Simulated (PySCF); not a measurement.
# C4H7Ga: NMR shifts at several levels of theory, part 2 of 2

PySCF 2.14.0. Atoms count from 0.

## Step 6: NMR shieldings: PBE0/cc-pVTZ

What the job is given:

```
{"job": {"kind": "nmr", "xc": "PBE0", "basis": "cc-pVTZ", "pop": true}, "charge": 0, "multiplicity": 1}
C     -2.602437    -0.506750     0.325953
C     -1.257500     0.007260     0.118699
C     -0.141314     0.451127    -0.060057
C      1.211053     0.929371    -0.250410
Ga     2.613243    -0.350140     0.345857
H     -3.229562    -0.361228    -0.568172
H     -2.594244    -1.584627     0.555074
H     -3.098993     0.006243     1.164991
H      1.415268     1.161886    -1.311530
H      1.388005     1.874463     0.295383
H      4.119948     0.061194     0.133794
H      2.216440    -1.717130     1.006229
```

Level: GIAO PBE0/cc-pVTZ NMR shielding, non-relativistic, gas phase.

The program printed:

```text
coarse grid: 45440 points
cycle   1  E = -2080.9845808180  dE = -1.034e-01  |g| = 5.637e-01  |ddm| = 8.840e+00
cycle   2  E = -2080.9757263241  dE =  8.854e-03  |g| = 6.018e-01  |ddm| = 5.827e+00
cycle   3  E = -2081.0478697143  dE = -7.214e-02  |g| = 3.939e-02  |ddm| = 3.732e+00
cycle   4  E = -2081.0479980044  dE = -1.283e-04  |g| = 3.261e-02  |ddm| = 1.511e-01
cycle   5  E = -2081.0482395660  dE = -2.416e-04  |g| = 1.146e-02  |ddm| = 6.176e-02
cycle   6  E = -2081.0482697561  dE = -3.019e-05  |g| = 2.542e-03  |ddm| = 1.936e-02
cycle   7  E = -2081.0482711889  dE = -1.433e-06  |g| = 2.790e-04  |ddm| = 5.806e-03
final grid: 95728 points
cycle   8  E = -2081.0482730704  dE = -1.392e-08  |g| = 3.314e-04  |ddm| = 1.022e-02
cycle   9  E = -2081.0482730374  dE =  3.296e-08  |g| = 5.052e-04  |ddm| = 2.222e-03
cycle  10  E = -2081.0482730926  dE = -5.515e-08  |g| = 1.160e-04  |ddm| = 1.072e-03
cycle  11  E = -2081.0482730960  dE = -3.411e-09  |g| = 8.039e-06  |ddm| = 2.405e-04
cycle  12  E = -2081.0482730960  dE = -3.320e-11  |g| = 1.827e-06  |ddm| = 2.600e-05
converged SCF energy = -2081.0482730960

GIAO shielding tensors (ppm)
atom      isotropic    diamagn.    paramagn.     s11        s22        s33       span
  0 C      182.938     244.557     -61.619    174.833    175.451    198.531     23.698
  1 C      110.451     257.852    -147.401     24.769     39.903    266.683    241.915
  2 C      105.608     262.116    -156.508     12.882     28.821    275.120    262.239
  3 C      176.347     237.003     -60.657    157.828    182.822    188.390     30.561
  4 Ga    1240.357    2637.084   -1396.727   1040.926   1185.572   1494.573    453.647
  5 H       29.488      28.714       0.774     24.509     27.671     36.283     11.775
  6 H       29.427      28.962       0.465     24.296     27.931     36.054     11.758
  7 H       29.489      28.650       0.839     24.639     27.666     36.163     11.524
  8 H       29.512      27.918       1.595     23.992     28.984     35.561     11.569
  9 H       29.588      27.806       1.782     24.066     29.024     35.674     11.608
 10 H       24.862      27.388      -2.527     19.509     21.007     34.069     14.560
 11 H       24.853      28.189      -3.336     20.319     21.268     32.970     12.651
```

Run time: 39 s. Hardware: 1 thread of Arm Neoverse V2, shared host; peak memory 1 GiB.

Key values: δ C2 81.7, C1 76.8, C3 10.9, C0 4.4, H10 6.43, H5 1.82 ppm (means over like atoms).

## Step 7: Shielding tensors: PBE0/aug-cc-pVDZ

Settings changed since step 6:

```diff
@@ -1,2 +1,2 @@
-{"job": {"kind": "nmr", "xc": "PBE0", "basis": "cc-pVTZ", "pop": true}, "charge": 0, "multiplicity": 1}
+{"job": {"kind": "nmr", "xc": "PBE0", "basis": "aug-cc-pVDZ", "pop": true}, "charge": 0, "multiplicity": 1}
 C     -2.602437    -0.506750     0.325953
```

Method: GIAO PBE0/aug-cc-pVDZ NMR shielding, non-relativistic, gas phase.

The program printed:

```text
coarse grid: 45440 points
cycle   1  E = -2080.8949321482  dE = -8.209e-02  |g| = 3.958e-01  |ddm| = 1.130e+01
cycle   2  E = -2080.8950058973  dE = -7.375e-05  |g| = 3.889e-01  |ddm| = 3.097e+00
cycle   3  E = -2080.9402429676  dE = -4.524e-02  |g| = 4.245e-02  |ddm| = 1.499e+00
cycle   4  E = -2080.9405483258  dE = -3.054e-04  |g| = 3.121e-02  |ddm| = 2.427e-01
cycle   5  E = -2080.9407764935  dE = -2.282e-04  |g| = 1.080e-02  |ddm| = 7.856e-02
cycle   6  E = -2080.9408047814  dE = -2.829e-05  |g| = 1.852e-03  |ddm| = 2.782e-02
cycle   7  E = -2080.9408055922  dE = -8.107e-07  |g| = 3.351e-04  |ddm| = 7.047e-03
final grid: 95728 points
cycle   8  E = -2080.9408376124  dE = -1.677e-08  |g| = 3.624e-04  |ddm| = 1.642e-02
cycle   9  E = -2080.9408375968  dE =  1.555e-08  |g| = 4.427e-04  |ddm| = 2.323e-03
cycle  10  E = -2080.9408376439  dE = -4.704e-08  |g| = 9.244e-05  |ddm| = 1.145e-03
cycle  11  E = -2080.9408376460  dE = -2.156e-09  |g| = 1.229e-05  |ddm| = 1.923e-04
cycle  12  E = -2080.9408376461  dE = -4.093e-11  |g| = 2.055e-06  |ddm| = 4.809e-05
converged SCF energy = -2080.9408376461

GIAO shielding tensors (ppm)
atom      isotropic    diamagn.    paramagn.     s11        s22        s33       span
  0 C      189.948     241.783     -51.835    182.163    182.332    205.348     23.185
  1 C      124.245     260.346    -136.102     46.031     59.683    267.020    220.988
  2 C      120.196     259.388    -139.192     34.512     51.239    274.836    240.324
  3 C      181.923     242.850     -60.927    163.435    187.162    195.170     31.735
  4 Ga    1337.456    2640.461   -1303.005   1136.571   1275.899   1599.898    463.327
  5 H       29.504      25.899       3.605     24.649     27.699     36.165     11.515
  6 H       29.436      28.249       1.187     24.420     27.943     35.946     11.526
  7 H       29.501      25.544       3.957     24.767     27.687     36.048     11.280
  8 H       29.533      26.862       2.671     24.136     29.065     35.399     11.264
  9 H       29.604      26.129       3.475     24.213     29.087     35.512     11.299
 10 H       24.708      27.494      -2.786     19.228     20.895     34.001     14.773
 11 H       24.684      28.528      -3.843     20.013     21.141     32.899     12.886
```

Run time: 25 s. Hardware: 1 thread of Arm Neoverse V2, shared host; peak memory 0.93 GiB.

This run: δ C2 74.9, C1 70.9, C3 13.2, C0 5.2, H10 6.70, H5 1.91 ppm (means over like atoms).

## Step 8: NMR shieldings: PBE0/pcSseg-0

Settings changed since step 7:

```diff
@@ -1,2 +1,2 @@
-{"job": {"kind": "nmr", "xc": "PBE0", "basis": "aug-cc-pVDZ", "pop": true}, "charge": 0, "multiplicity": 1}
+{"job": {"kind": "nmr", "xc": "PBE0", "basis": "pcSseg-0", "pop": true}, "charge": 0, "multiplicity": 1}
 C     -2.602437    -0.506750     0.325953
```

Level: GIAO PBE0/pcSseg-0 NMR shielding, non-relativistic, gas phase.

The program printed:

```text
coarse grid: 45440 points
cycle   1  E = -2078.3668675259  dE = -6.071e-01  |g| = 2.999e-01  |ddm| = 3.702e+00
cycle   2  E = -2078.3739601673  dE = -7.093e-03  |g| = 2.531e-01  |ddm| = 7.649e-01
cycle   3  E = -2078.3915137521  dE = -1.755e-02  |g| = 4.605e-02  |ddm| = 4.651e-01
cycle   4  E = -2078.3917507747  dE = -2.370e-04  |g| = 3.628e-02  |ddm| = 8.527e-02
cycle   5  E = -2078.3920700791  dE = -3.193e-04  |g| = 9.009e-03  |ddm| = 4.278e-02
cycle   6  E = -2078.3920895317  dE = -1.945e-05  |g| = 1.296e-03  |ddm| = 1.019e-02
cycle   7  E = -2078.3920899618  dE = -4.301e-07  |g| = 2.010e-04  |ddm| = 2.209e-03
final grid: 95728 points
cycle   8  E = -2078.3920883364  dE = -9.641e-09  |g| = 1.659e-04  |ddm| = 8.044e-04
cycle   9  E = -2078.3920883280  dE =  8.486e-09  |g| = 2.482e-04  |ddm| = 4.843e-04
cycle  10  E = -2078.3920883423  dE = -1.431e-08  |g| = 6.962e-05  |ddm| = 2.961e-04
cycle  11  E = -2078.3920883435  dE = -1.226e-09  |g| = 5.979e-06  |ddm| = 8.303e-05
cycle  12  E = -2078.3920883435  dE = -8.640e-12  |g| = 1.044e-06  |ddm| = 8.966e-06
converged SCF energy = -2078.3920883435

GIAO shielding tensors (ppm)
atom      isotropic    diamagn.    paramagn.     s11        s22        s33       span
  0 C      187.017     239.643     -52.626    179.067    179.830    202.155     23.087
  1 C      112.580     286.040    -173.459     26.500     40.317    270.924    244.423
  2 C      107.437     280.286    -172.849     14.320     30.404    277.587    263.267
  3 C      181.594     242.892     -61.298    161.761    190.397    192.625     30.864
  4 Ga    1259.205    2627.852   -1368.647   1001.216   1170.456   1605.943    604.726
  5 H       30.975      26.596       4.378     25.917     29.257     37.750     11.834
  6 H       30.927      27.172       3.755     25.708     29.501     37.572     11.864
  7 H       30.976      26.593       4.384     26.037     29.244     37.648     11.611
  8 H       31.221      28.552       2.669     25.409     30.576     37.677     12.268
  9 H       31.287      28.509       2.778     25.479     30.607     37.775     12.296
 10 H       25.553      27.943      -2.389     19.742     22.185     34.733     14.991
 11 H       25.513      28.495      -2.981     20.625     22.243     33.672     13.047
```

Wall time 5.6 s (1 thread of Arm Neoverse V2, shared host); peak memory 0.53 GiB.

This run: δ C2 86.1, C1 80.9, C3 11.9, C0 6.5, H10 7.30, H5 1.87 ppm (means over like atoms).

## Step 9: Nuclear shieldings: PBE0/pcSseg-2

Settings changed since step 8:

```diff
@@ -1,2 +1,2 @@
-{"job": {"kind": "nmr", "xc": "PBE0", "basis": "pcSseg-0", "pop": true}, "charge": 0, "multiplicity": 1}
+{"job": {"kind": "nmr", "xc": "PBE0", "basis": "pcSseg-2", "pop": true}, "charge": 0, "multiplicity": 1}
 C     -2.602437    -0.506750     0.325953
```

Level: GIAO PBE0/pcSseg-2 NMR shielding, non-relativistic, gas phase.

The program printed:

```text
coarse grid: 45440 points
cycle   1  E = -2080.9529957287  dE = -1.814e-01  |g| = 1.152e+00  |ddm| = 2.515e+00
cycle   2  E = -2080.8755557533  dE =  7.744e-02  |g| = 1.515e+00  |ddm| = 1.409e+00
cycle   3  E = -2081.0553255730  dE = -1.798e-01  |g| = 1.121e-01  |ddm| = 8.772e-01
cycle   4  E = -2081.0558980689  dE = -5.725e-04  |g| = 3.978e-02  |ddm| = 1.038e-01
cycle   5  E = -2081.0562843509  dE = -3.863e-04  |g| = 1.329e-02  |ddm| = 6.653e-02
cycle   6  E = -2081.0563184702  dE = -3.412e-05  |g| = 5.996e-03  |ddm| = 1.674e-02
cycle   7  E = -2081.0563275498  dE = -9.080e-06  |g| = 6.898e-04  |ddm| = 7.266e-03
final grid: 95728 points
cycle   8  E = -2081.0563672508  dE =  9.447e-08  |g| = 1.001e-03  |ddm| = 5.431e-03
cycle   9  E = -2081.0563666288  dE =  6.220e-07  |g| = 1.912e-03  |ddm| = 2.637e-03
cycle  10  E = -2081.0563674546  dE = -8.258e-07  |g| = 2.870e-04  |ddm| = 1.764e-03
cycle  11  E = -2081.0563674731  dE = -1.849e-08  |g| = 2.481e-05  |ddm| = 2.905e-04
cycle  12  E = -2081.0563674731  dE = -6.867e-11  |g| = 8.034e-06  |ddm| = 1.666e-05
converged SCF energy = -2081.0563674731

GIAO shielding tensors (ppm)
atom      isotropic    diamagn.    paramagn.     s11        s22        s33       span
  0 C      179.289     241.267     -61.978    170.855    171.602    195.409     24.554
  1 C      103.584     267.998    -164.415     14.591     30.828    265.331    250.740
  2 C       98.815     263.729    -164.914      2.732     19.955    273.758    271.026
  3 C      172.364     241.540     -69.176    153.206    178.696    185.190     31.984
  4 Ga    1110.091    2637.868   -1527.776    897.189   1050.696   1382.388    485.199
  5 H       29.403      28.028       1.374     24.386     27.569     36.252     11.866
  6 H       29.346      29.257       0.088     24.179     27.848     36.010     11.831
  7 H       29.405      27.978       1.427     24.516     27.570     36.128     11.613
  8 H       29.440      28.170       1.270     23.905     28.883     35.533     11.629
  9 H       29.517      27.774       1.743     23.979     28.923     35.651     11.672
 10 H       24.870      27.477      -2.607     19.540     21.038     34.032     14.492
 11 H       24.867      28.629      -3.763     20.348     21.309     32.944     12.596
```

It took 52 s on 1 thread of Arm Neoverse V2, shared host; peak memory 1.2 GiB.

Key values: δ C2 85.3, C1 80.5, C3 11.8, C0 4.8, H10 6.38, H5 1.86 ppm (means over like atoms).

## Step 10: Comparing the runs: NMR shifts

Shifts (ppm) of some atoms, chosen among heavy atoms and hydrogens apart, means over like atoms, with basis size and wall time:

| run | C2 | C1 | C3 | C0 | H10 | H8 | Ga4 | functions | time |
| --- | --- | --- | --- | --- | --- | --- | --- | --- | --- |
| PBE0/6-31G* | 73.2 | 67.8 | 13.6 | 5.6 | 7.14 | 1.42 | 525 | 102 | 9.6 s |
| PBE0/def2-SVP | 77.0 | 72.6 | 10.5 | 4.4 | 6.55 | 1.52 | 550 | 123 | 11 s |
| PBE0/def2-TZVP | 82.3 | 77.6 | 11.5 | 4.7 | 6.56 | 1.69 | 596 | 214 | 27 s |
| PBE0/cc-pVDZ | 77.4 | 73.4 | 12.9 | 5.4 | 6.64 | 1.68 | 541 | 118 | 12 s |
| PBE0/cc-pVTZ | 81.7 | 76.8 | 10.9 | 4.4 | 6.43 | 1.74 | 561 | 261 | 39 s |
| PBE0/aug-cc-pVDZ | 74.9 | 70.9 | 13.2 | 5.2 | 6.70 | 1.83 | 538 | 191 | 25 s |
| PBE0/pcSseg-0 | 86.1 | 80.9 | 11.9 | 6.5 | 7.30 | 1.58 | 655 | 75 | 5.6 s |
| PBE0/pcSseg-2 | 85.3 | 80.5 | 11.8 | 4.8 | 6.38 | 1.77 | 608 | 305 | 52 s |

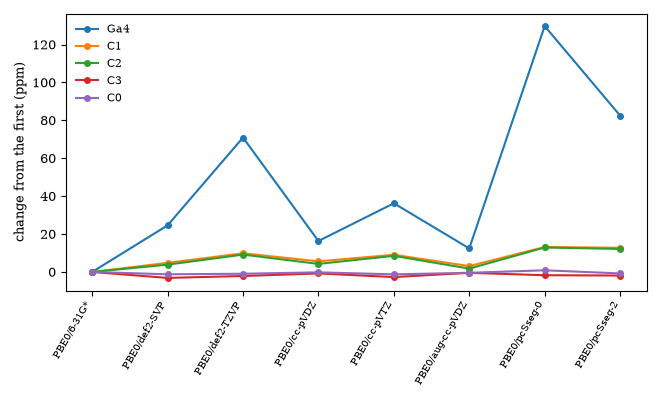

How five of the tabulated atoms move from run to run.

## Step 11: Results

What follows sums up all 2 parts.

| quantity | value |
| --- | --- |
| ¹³C shifts against TMS (PBE0/6-31G*) | 73.2, 67.8, 13.6, 5.6 ppm |
| ¹H shifts against TMS (PBE0/6-31G*, means over atoms taken as alike) | 7.14, 1.58, 1.42 ppm |
| ⁷¹Ga shifts against GaH4- (PBE0/6-31G*) | 525 ppm |
| range of the shift of Ga4 | 525 to 655 ppm |

**Reading.** Single values in the summary come from the first run of each kind that ended normally (PBE0/6-31G*), which need not be the best level. At PBE0/6-31G*: The widest tensor belongs to Ga4: span 384 ppm, with a paramagnetic part of -1286 ppm. In ppm, Ga4 moves most: its shift spreads over 130 ppm, from 525 (PBE0/6-31G*) to 655 (PBE0/pcSseg-0). Spin-orbit coupling is left out, which matters for shieldings and couplings at and beside the heavy atoms.
